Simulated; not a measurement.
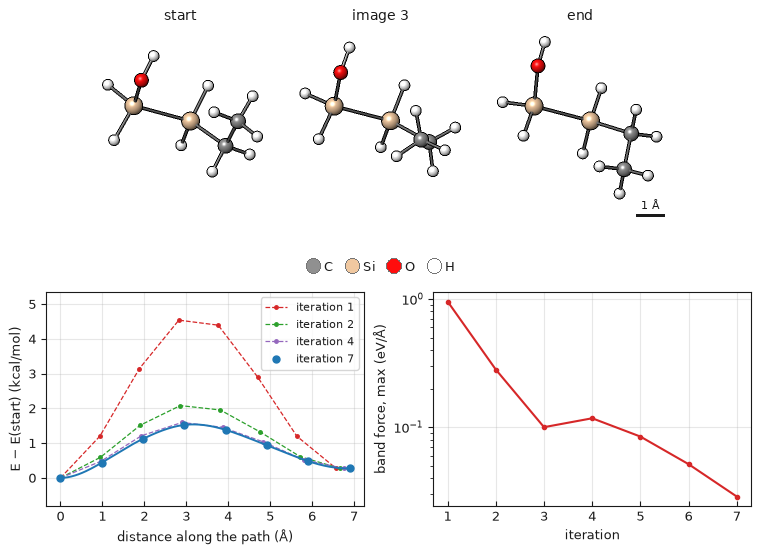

A nudged-elastic-band calculation for C2H10OSi2. Images are numbered from 0 (start) to 7 (end). The plot follows the band through its iterations. Style: ball-and-stick. Shown from a free direction.

Method: RKS B3LYP/6-31G. Settings: 6 movable images; no climbing image; force threshold 0.05 eV/Å; iteration limit 18; starting path by image-dependent pair potential.

> Judge this run.

The run is converged, with reservations. The band converged in 7 iterations. The largest component of the band force went from 0.96 to 0.029 eV/Å. No image climbed, so unless symmetry puts the highest image on the saddle point, the true maximum along this path can be higher. The first iteration put the highest image at 4.54 kcal/mol. Forward barrier 1.53 kcal/mol, backward barrier 1.25 kcal/mol, with image 3 at the top; the reaction energy is +0.27 kcal/mol.

The B3LYP/6-31G path search behind this (15 atoms in its input) took 4.7 min of wall time on one thread (processor not recorded). Launch command: `dft run input.yaml --threads 1 --pin off --max-ram 2048MiB --backend cpu --events-out ev --progress --plain --runs-dir out`. The program was a development build.
